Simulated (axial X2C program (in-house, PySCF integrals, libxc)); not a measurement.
## Relativistic diatomic calculation, with input and output: HsC

HsC, single determinant with Ω = 0. Computed at this level: r2SCAN0, two-component X2C with atomic mean-field Coulomb and Gaunt terms, Hs dyall-cv3z, C dyall-v3z (cores contracted) (axial X2C program (in-house, PySCF integrals, libxc)).

### Key numbers

- outcome: converged
- bond length rₑ: 1.726 Å
- ωₑ: 1171 cm⁻¹
- energy at the minimum: −42811.97591 hartree
- hardware: 2 threads of Intel Xeon (Granite Rapids), 64 GiB of memory available, shared host
- wall time: 12 s (CPU time 24 s)

### Remarks

Limits: at long range the curve rises above Hs + C, so this determinant doesn't dissociate to them.

### The input
```
{"zs": [108, 6], "q": 0, "bas": ["dyall-cv3z", "dyall-v3z"], "levels": ["PBE0", "HF", "PBE50", "r2SCAN", "r2SCAN0"], "cc": true, "r0": 1.92, "thr": -2.0, "nmax": 140}
```

The line is the task of a batch: nuclear charges, charge, bases, the levels to run, a first guess of the distance and further settings. This report covers r2SCAN0 with spin-orbit coupling. The log is that of the reference distance 1.738 Å.

Launched within a batch (the task file carries these settings):
```bash
python <driver script> task.json out
```

### The program's output
```
two-component X2C + atomic mean field  r2SCAN0
basis functions 263  fitting functions 1197  grid points 5075
iter        total energy     max residual
   1     -42811.967631730     7.89e-01
   2     -42811.975571045     7.36e-03
   3     -42811.973508989     1.63e-02
   4     -42811.975450081     5.68e-03
   5     -42811.975754236     1.28e-03
   6     -42811.975767953     1.51e-04
   7     -42811.975768178     3.45e-05
   8     -42811.975768189     5.67e-06
   9     -42811.975768191     1.84e-06
  10     -42811.975768191     3.71e-07
converged
one-electron -58004.11939522  Coulomb 15720.61258342  exact exchange -164.95464839  xc functional -506.23394060  nuclear repulsion 197.29967358  atomic mean-field constant -54.58004096
```

### The points of the curve

| R (Å) | E (hartree) | dipole (D; origin at the first atom, positive when the second is positive) | highest filled (eV) | lowest empty (eV) |
| --- | --- | --- | --- | --- |
| 1.512 | −42811.904585 | −2.66 | −7.61 | −3.79 |
| 1.582 | −42811.947222 | −2.88 | −7.78 | −3.75 |
| 1.634 | −42811.965201 | −3.00 | −7.89 | −3.73 |
| 1.686 | −42811.974046 | −3.09 | −7.81 | −3.70 |
| 1.738 | −42811.975768 | −3.15 | −7.72 | −3.67 |
| 1.799 | −42811.970961 | −3.18 | −7.60 | −3.64 |
| 1.860 | −42811.960743 | −3.17 | −7.47 | −3.61 |
| 1.938 | −42811.942248 | −3.13 | −7.30 | −3.57 |
| 2.034 | −42811.914789 | −3.02 | −7.08 | −3.52 |
| 2.172 | −42811.871335 | −2.80 | −6.79 | −3.48 |
| 2.364 | −42811.813837 | −2.49 | −6.47 | −3.55 |
| 2.607 | −42811.752831 | −2.24 | −6.15 | −3.53 |

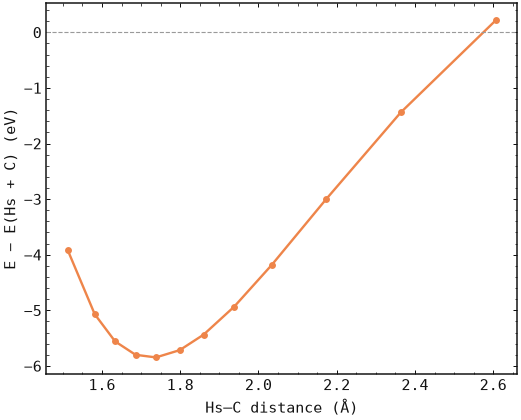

Energy at 12 bond lengths, for one set of occupations held fixed; the line joins the points. A polynomial of degree 6 through 9 points gives rₑ = 1.726 Å, ωₑ = 1171 cm⁻¹, ωₑxₑ = 4.1 cm⁻¹ and Bₑ = 0.4923 cm⁻¹. The minimum lies 5.85 eV below Hs + C, each computed as one determinant at the same level.

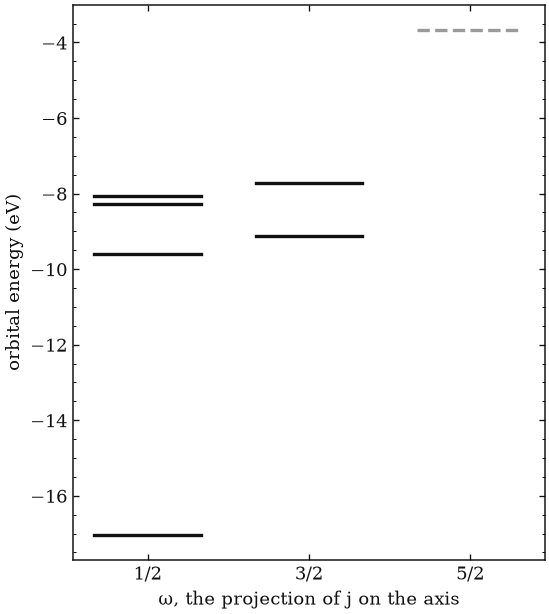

Orbital energies near the frontier at 1.74 Å, filled (solid) and empty (dashed); the Kramers partners at −ω are degenerate and not drawn. The highest filled spinor (3/2; 84 % Hs d, 13 % C p) lies at −7.72 eV, the lowest empty one (5/2; 99 % Hs d) at −3.67 eV.
